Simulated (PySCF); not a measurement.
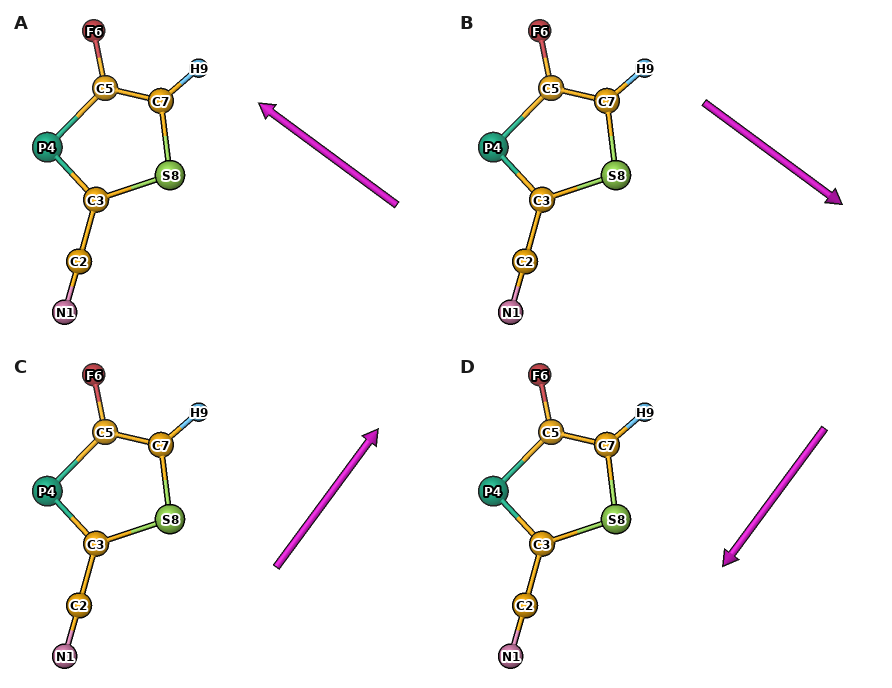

The same molecule four times, each with an arrow. The geometry was computed by an optimisation with GFN2-xTB. No frequency run is at hand to confirm it as a minimum. Properties computed with B3LYP/pcJ-1, gas phase (PySCF 2.14.0).

> Which arrow points along the dipole moment, from the negative to the positive end?

C. The dipole moment is 3.79 D; it points from the side of N1 to the side of H9 (the outermost atoms at the two ends).

The geometry is semi-empirical. Around P such bond lengths and angles can be off by a tenth of an ångström or more and by several degrees, and values that hang on the shape move with them.

Timing: the B3LYP/pcJ-1 indirect spin-spin coupling run behind this (9 atoms in its input) took 93 s on one thread (processor not recorded).
